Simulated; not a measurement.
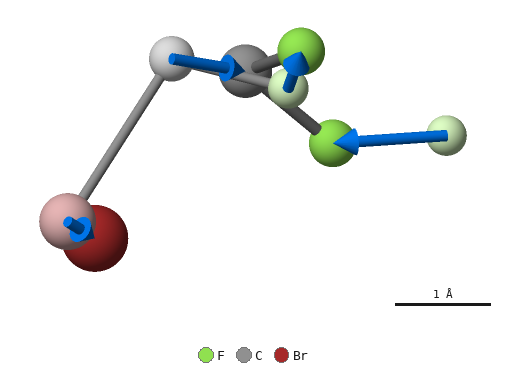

This is a relaxation of CBrF2 (charge −1). The starting structure is drawn faded, the final one solid; blue arrows show the displacements, at their true length. The two geometries are superimposed by the best rigid fit.

A ball-and-stick model, seen from a free direction.



Method: RKS PBE0-D4/def2-TZVPD.

Input file:
```yaml
crystal:
  periodic: [false, false, false]
  atoms:
    - {symbol: F, position_ang: [1.854376, -2.427071, -0.526973]}
    - {symbol: C, position_ang: [-0.338941, -0.051578, 0.390298]}
    - {symbol: F, position_ang: [-0.165212, -1.230693, -0.055129]}
    - {symbol: Br, position_ang: [-0.835415, 1.131662, -1.240435]}
basis:
  gaussian: {orbitals: def2-TZVPD}
total_charge: -1
hamiltonian: {xc: pbe0, dispersion: d4}
relax: {f_tol: 0.005, max_steps: 200}
```

Command:
```bash
dft run in.yaml --threads 2 --pin off --events-out ev --progress --plain --max-ram 4352MiB
```

Q: What did the optimiser do to the structure, and how much energy did it gain?

A: The largest move after the best rigid fit is that of F1, 1.24 Å. Largest moves by element: F 1.24 Å, C 0.95 Å, Br 0.46 Å. Near-neighbour distances that change, for instance: F1–C2 3.361 → 1.351 Å, C2–Br4 2.075 → 2.454 Å, F3–Br4 2.727 → 2.984 Å, C2–F3 1.272 → 1.351 Å. New bonds form, among them: F1–C2 (3.36 → 1.35 Å). After 14 accepted moves (16 points after the start) the energy has fallen by 268.1 kJ/mol. The largest force component goes from 1.6 to 0.0049 eV/Å. The line search rejected the trial steps at points 11, 14 of the run, counted from 0. Cost: 56 s on 2 threads of AMD EPYC 7R13, on a shared host.

Limits of the set-up: the start holds two separate molecules, 2.4 Å apart at their closest, whose relative position is a soft coordinate.
